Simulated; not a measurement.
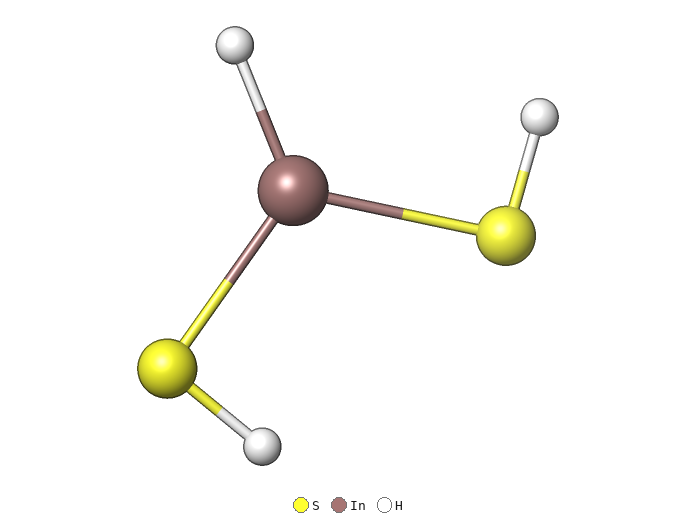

A ball-and-stick model of a molecule.

The computed structure is the end point of a PBE0-D4/def2-TZVP optimisation. No frequency run is at hand to confirm it as a minimum.

Which formula does it have?

Answer. H₃InS₂, 6 atoms: 3 hydrogen, 1 indium and 2 sulfur.

Write the SMILES.

Answer. [SH][InH][SH]

Timing: the PBE0-D4/def2-TZVP relaxation behind this (6 atoms in its input) took 19 s of wall time on 2 threads of AMD EPYC 7B13. The host was shared, so the time is rough. The program was a development build.
